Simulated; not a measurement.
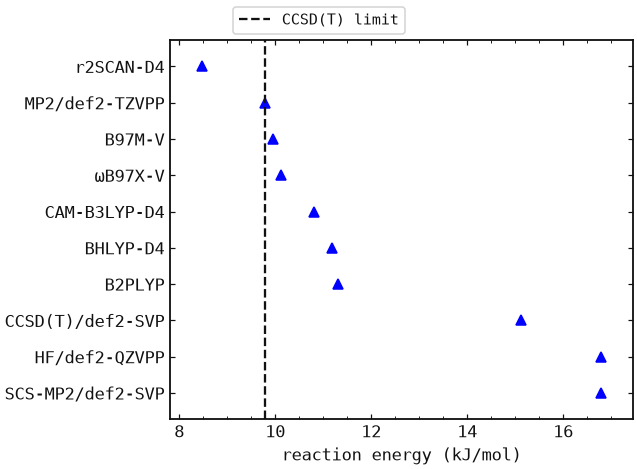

Electronic reaction energy of CH₂BClO (ClB1CO1) + H₂S (S) → CH₃BOS (SB1CO1) + HCl (Cl) (SMILES in brackets) at several levels (functionals in def2-TZVPP unless a basis is named), isolated molecules at PBE0-D4 triple-zeta geometries, minima by their frequencies, no zero-point or thermal terms. The line is frozen-core CCSD(T) at the basis limit (MP2 extrapolated from triple and quadruple zeta, plus CCSD(T) less MP2 in a smaller set). B2PLYP holds a correlation term that converges slowly with the basis, so part of the distance to the limit is basis error. No dispersion term is added to B2PLYP. The distance of MP2/def2-TZVPP, CCSD(T)/def2-SVP and SCS-MP2/def2-SVP to the limit includes basis error.

> What range do the values span, the line included?

From 8.5 kJ/mol (r2SCAN-D4) to 16.8 kJ/mol (SCS-MP2/def2-SVP).

> What do zero-point energy and temperature add?

Zero-point change 0.7 kJ/mol; at 298.15 K and 1 bar the CCSD(T) limit plus thermal terms gives an enthalpy of reaction of 10.5 and a free energy of 14.1 kJ/mol (harmonic PBE0-D4 modes, ideal gas).
